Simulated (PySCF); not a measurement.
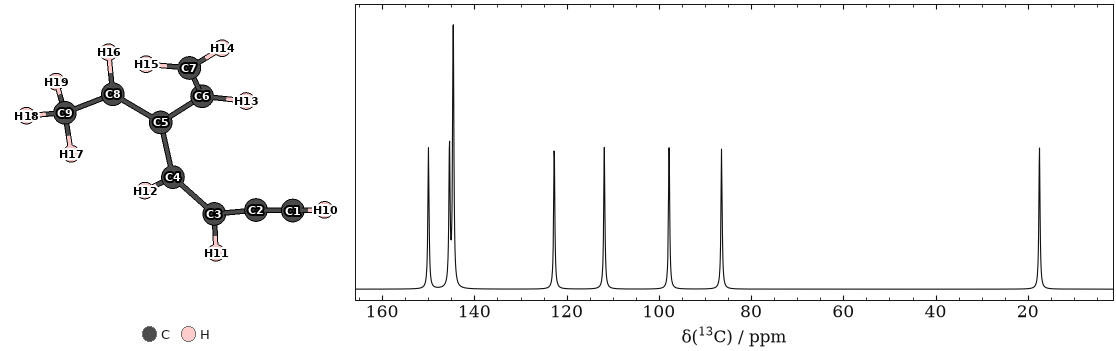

Spectrum and numbered structure of C₉H₁₀, SMILES C#C/C=C\C(C=C)=C/C. GIAO shifts, PBE0/pcSseg-1 (IEF-PCM chloroform) in PySCF 2.14.0, at a PBE0-D3(BJ)/def2-SVP geometry (no frequency check), against TMS for ¹³C computed at the same level. fully decoupled, line heights follow the number of nuclei, widths are arbitrary (no quadrupolar broadening); values of one conformer, averaged over methyl-type rotors and exact or near symmetry; other conformers aren't averaged in.

**Which atoms give which ¹³C line?**

| δ (ppm) | nuclei | atoms |
| --- | --- | --- |
| 150.0 | 1 | C6 |
| 145.4 | 1 | C4 |
| 144.6 | 1 | C8 |
| 144.6 | 1 | C5 |
| 122.7 | 1 | C7 |
| 111.8 | 1 | C3 |
| 97.8 | 1 | C1 |
| 86.4 | 1 | C2 |
| 17.5 | 1 | C9 |

The order of signals that lie close, as those under 2 ppm apart, is within the error of the method.

The PBE0/pcSseg-1 NMR shielding run behind this (19 atoms in its input) needed 86 s of wall time on one thread (processor not recorded).
